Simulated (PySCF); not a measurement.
## Electronic structure of C7H13ClSi (SMILES C[SiH](C)CCC#CCCl) in real space

Input file:

```
{"job": {"kind": "nmr", "xc": "PBE0", "basis": "pcSseg-1"}, "charge": 0, "multiplicity": 1}
C     -2.959970    -1.539519     0.593977
Si    -1.954906    -0.339392    -0.484385
C     -2.642256     1.427606    -0.312255
C     -0.132029    -0.378964     0.085892
C      0.769759     0.546610    -0.736252
C      2.152033     0.436332    -0.320987
C      3.277070     0.323790     0.082248
C      4.644733     0.144151     0.492253
Cl     5.464979    -1.067793    -0.569605
H     -3.999152    -1.564780     0.281819
H     -2.940193    -1.252951     1.641636
H     -2.573110    -2.551490     0.524768
H     -2.023751    -0.754208    -1.898786
H     -2.153118     2.115461    -0.995727
H     -2.506314     1.812789     0.694878
H     -3.705415     1.455663    -0.530605
H      0.257817    -1.395730     0.015986
H     -0.056464    -0.094923     1.137457
H      0.444930     1.583913    -0.622387
H      0.704630     0.287156    -1.796357
H      4.706047    -0.244941     1.509795
H      5.214268     1.070604     0.404217
```

Run with:

```sh
OMP_NUM_THREADS=1 python probes_run.py task.json out
```

Geometry: GFN2-xTB.

The calculation used PBE0/pcSseg-1, SCF density, gas phase, non-relativistic (PySCF).

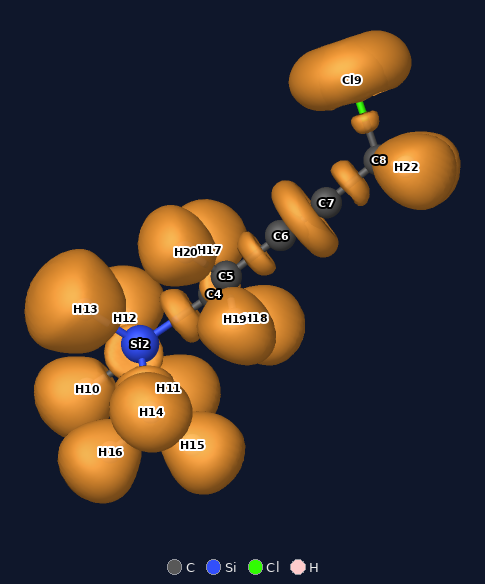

Figure 1. Isosurface of the electron localisation function at 0.8 (orange), seen at an oblique angle. Core shells and regions of very low density are left out.

What do the ELF domains correspond to?

The surface consists of four regions between bonded C–C atoms (shared pairs), one region between bonded C–Cl atoms (shared pairs), three regions between bonded C–Si atoms (shared pairs), 13 regions around hydrogen nuclei and one ring or bowl of non-bonding electrons around Cl.


C–C (1.20 Å): the ELF peaks at about 0.85 between the atoms; a short, multiple covalent bond. C–Cl (1.81 Å): the ELF peaks at about 0.90 between the atoms: a shared electron pair.

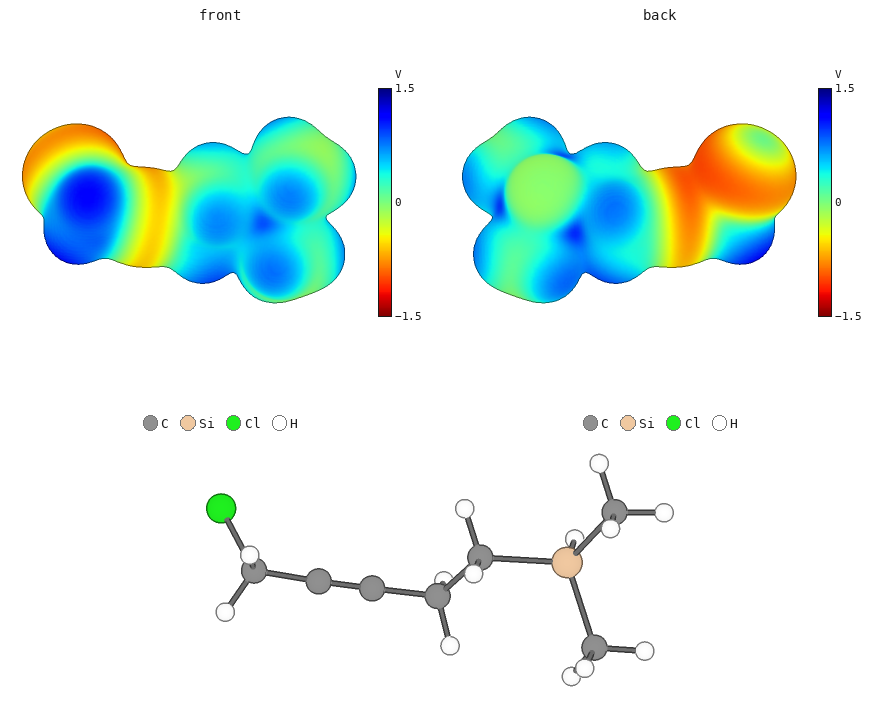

Figure 2. The molecular electrostatic potential painted on the density surface at 0.002 e/bohr³, seen from the front and from behind; red is negative and blue positive. The bare structure is drawn below in the same view.

Which sites attract a positive test charge, and which a negative one?

A positive charge is drawn to the negative regions and a negative charge to the positive ones. The most negative region (about −1.0 V) lies over C7 and Cl9, the most positive (about +1.1 V) over H21 and H22.

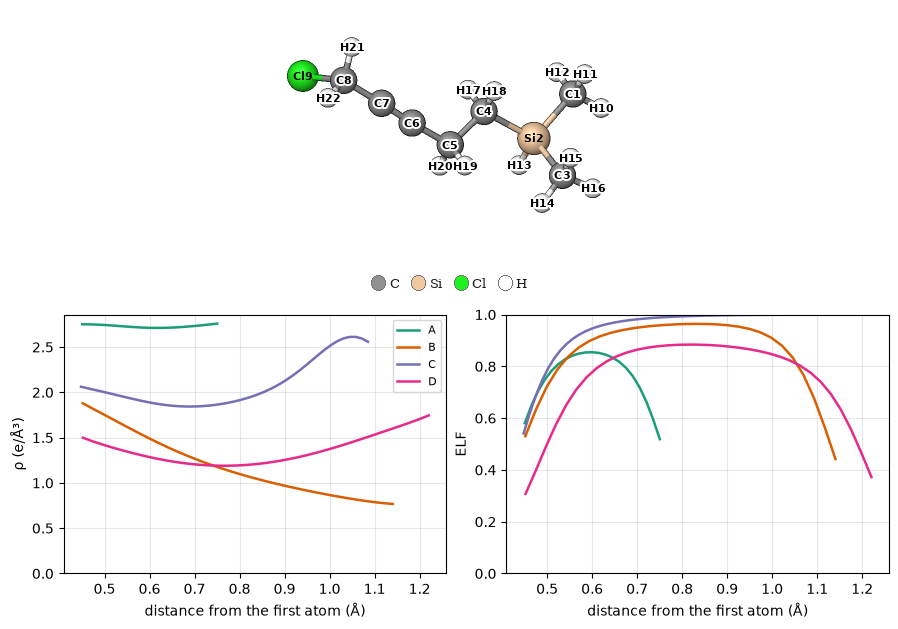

Figure 3. Electron density and electron localisation function along straight lines between neighbouring atoms. The curves leave out the atomic cores. The structure is drawn too.

Which curve belongs to which contact (C–C, C–Cl, C–H and C–Si)? The first atom named is at distance zero.

Curve A: C–C (1.20 Å): ρ is about 2.7 e/Å³ halfway; the ELF peaks at about 0.85 between the atoms: a short, multiple covalent bond. Curve B: C–Si (1.90 Å): ρ is about 0.91 e/Å³ halfway; the ELF peaks at about 0.95 between the atoms: a shared electron pair. Curve C: C–H (1.09 Å): ρ at the midpoint is about 2 e/Å³; the ELF climbs to about 1 towards the hydrogen, as it does in any bond to H (an ordinary covalent bond to hydrogen). Curve D: C–Cl (1.81 Å): the density is about 1.3 e/Å³ at the midpoint; the ELF peaks at about 0.90 between the atoms: a shared electron pair.

The PBE0/pcSseg-1 NMR shielding run behind this (22 atoms in its input) took 1.8 min of wall time on one thread of Arm Neoverse N1, with a peak memory of 1.1 GiB. The host was shared with other jobs.
